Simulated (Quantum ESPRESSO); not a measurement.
# Bands of AlN along high-symmetry lines

A single layer of AlN with a hexagonal cell, flat, with a = 3.127 Å in the plane. The bands below were taken from a PBE calculation by Quantum ESPRESSO (a plane-wave cutoff of 980 eV). Dots are the computed points. Zero is the top of the valence band.

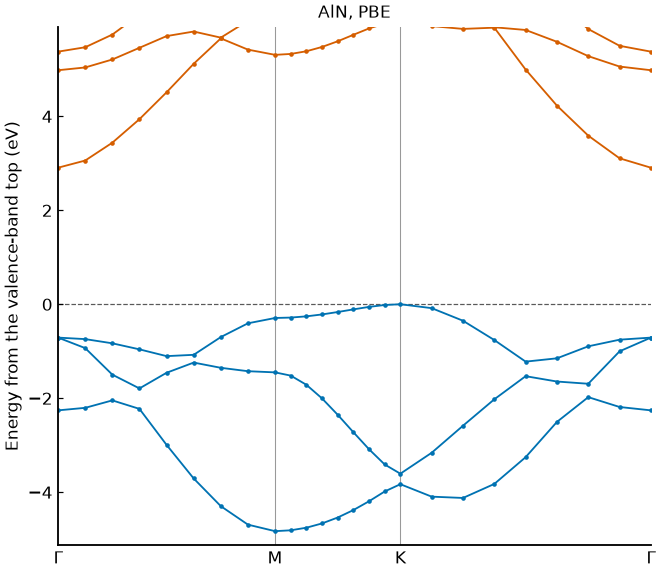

On the lines shown, the highest filled state is at K, the lowest empty one at Γ. That makes an indirect gap of 2.91 eV. Vertical transitions start at 3.62 eV, at Γ. The top valence bands (3 of them) reach down to −4.8 eV. PBE as a rule gives too small a gap, so the measured one is probably larger.

Measured cost of this study's runs, whether or not they are used above (Quantum ESPRESSO's pw.x, PBE, AlN, 2 atoms, cutoff 72 Ry), all on 8 MPI ranks of Arm Neoverse V1, shared host:

| run | k-mesh | wall time |
| --- | --- | --- |
| SCF | 12×12×1 | 6 s |
| bands at fixed density | – | 3 s |

Each time is that of one step. Some steps read the files of earlier runs, which need not all be listed here.

[This study's Quantum ESPRESSO runs used version 7.5.]
